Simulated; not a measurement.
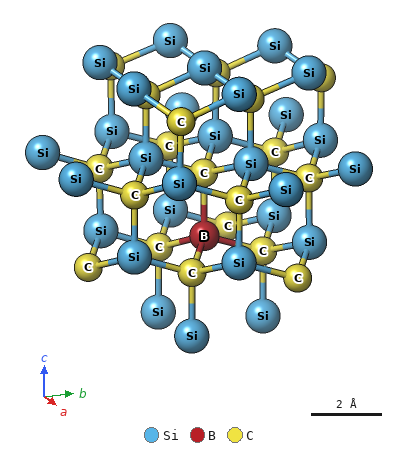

A defect cell of composition Si$_{47}$BC$_{48}$ (cell charge +1), before the relaxation. The picture is a ball-and-stick view of the atoms within 5.0 Å of the atom that moves most (axes of the cell of the calculation (origin shifted)), seen slightly off an axis.

All numbers below come from DFT, PBEsol, PAW, plane waves.

(plane-wave cutoff 420 eV; k-point mesh 1 × 1 × 1; mesh shifted by (0.25, 0.25, 0.25); collinear spin; atoms relaxed in a fixed cell; force threshold 0.03 eV/Å; at most 80 steps)

```
Si B C
1.0
     9.23420    0.00000    0.00000
     0.00000   10.66274    0.00000
     0.00000    0.00000   10.07595
Si B C
47 1 48
Direct
  0.00146 0.99970 0.49750
  0.33022 0.00251 0.50069
  0.16601 0.25368 0.50069
  0.00301 0.50116 0.50017
  0.66603 0.00144 0.50068
  0.50183 0.24957 0.50220
  0.16571 0.74878 0.49908
  0.83534 0.25089 0.49928
  0.66754 0.49959 0.50103
  0.50124 0.75039 0.49902
  0.83563 0.74930 0.49913
  0.99923 0.16795 0.24963
  0.33310 0.16820 0.24985
  0.16824 0.41719 0.24459
  0.00136 0.66461 0.24969
  0.66474 0.16331 0.24782
  0.49946 0.41426 0.25219
  0.33181 0.66777 0.24828
  0.16708 0.91770 0.25581
  0.83400 0.41771 0.24789
  0.66908 0.66894 0.25080
  0.50153 0.91835 0.25180
  0.83271 0.91827 0.25208
  0.16927 0.08602 0.74899
  0.00250 0.33391 0.74898
  0.49833 0.08407 0.74773
  0.33296 0.33313 0.74687
  0.16442 0.58109 0.75046
  0.99784 0.83374 0.75071
  0.83226 0.08327 0.74749
  0.66288 0.33034 0.75091
  0.49900 0.58358 0.74770
  0.33053 0.83236 0.75373
  0.83696 0.58361 0.75023
  0.66748 0.83204 0.74799
  0.99912 0.99823 0.99665
  0.32997 0.00369 0.99771
  0.16756 0.25079 0.00010
  0.99988 0.50190 0.00207
  0.66891 0.00299 0.00108
  0.49446 0.25045 0.99927
  0.33245 0.50059 0.99957
  0.16586 0.75113 0.00232
  0.83217 0.24613 0.99926
  0.66874 0.49955 0.00094
  0.49966 0.74916 0.00100
  0.83151 0.75600 0.00016
  0.33306 0.49998 0.50209
  0.00379 0.99894 0.18824
  0.33841 0.00183 0.18924
  0.16248 0.24598 0.18708
  0.99975 0.49912 0.18925
  0.66682 0.00155 0.18614
  0.49928 0.24980 0.18431
  0.33460 0.49865 0.19133
  0.16731 0.75060 0.18411
  0.83353 0.24847 0.18606
  0.66569 0.50281 0.18936
  0.50195 0.75192 0.18861
  0.83010 0.74914 0.18551
  0.00018 0.99880 0.68617
  0.33236 0.99985 0.68696
  0.16513 0.24848 0.68536
  0.99790 0.49870 0.68997
  0.67034 0.00047 0.68617
  0.50384 0.24928 0.68660
  0.33086 0.49862 0.68818
  0.16394 0.75154 0.68707
  0.83474 0.25178 0.68861
  0.66787 0.50006 0.68772
  0.49678 0.74957 0.68852
  0.83123 0.75062 0.68751
  0.00054 0.16617 0.43837
  0.33315 0.16779 0.43918
  0.17113 0.41768 0.43777
  0.00040 0.66535 0.43664
  0.66707 0.16699 0.43602
  0.49655 0.41582 0.43929
  0.33244 0.66712 0.44143
  0.16270 0.91694 0.43883
  0.83415 0.41802 0.43592
  0.66416 0.66799 0.43892
  0.49782 0.91542 0.43547
  0.83241 0.91620 0.43381
  0.16548 0.08397 0.93933
  0.99524 0.33213 0.94150
  0.49672 0.08252 0.93917
  0.33117 0.33378 0.93509
  0.16562 0.58335 0.93772
  0.99898 0.83352 0.93599
  0.83000 0.08411 0.93764
  0.66738 0.33371 0.93528
  0.49971 0.58137 0.94068
  0.33350 0.83451 0.93914
  0.83015 0.58097 0.94137
  0.66492 0.83431 0.93615
```

Question: Where does the relaxation end?

Answer: After 5 geometry steps the energy has fallen by 1.871 eV per cell of the calculation. Largest force component: 2.1 eV/Å at the start, 0.028 eV/Å at the end. The atom that moves furthest is C67 (0.15 Å roughly along −c). By element the largest moves are C 0.15 Å, Si 0.10 Å, B 0.05 Å. The cell doesn't change. Among the contacts that change: B48–C67 1.875 → 1.711 Å, B48–C75 1.851 → 1.715 Å, B48–C79 1.884 → 1.764 Å, B48–C78 1.867 → 1.806 Å. Among the angles between lasting bonds that change: Si32–C67–B48 107.7° → 114.3°, Si7–C79–Si10 111.6° → 106.0°, C67–Si32–C93 108.3° → 113.8°. The program noted that the starting moments weren't kept. Cost: 5.3 s on 1 × NVIDIA GB200 with 8 threads of Arm Neoverse-V2, peak memory 1.9 GiB.

After the run, drawn alike:

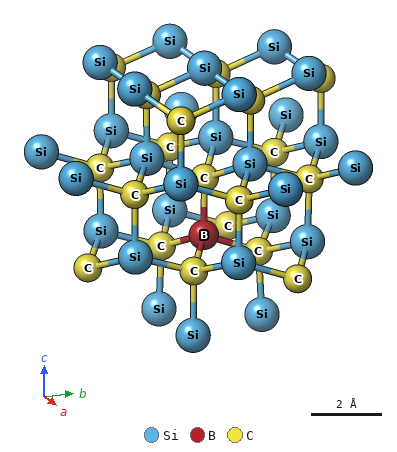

Limits of the set-up: the cell is charged, on a uniform background, and energies carry no finite-size correction.
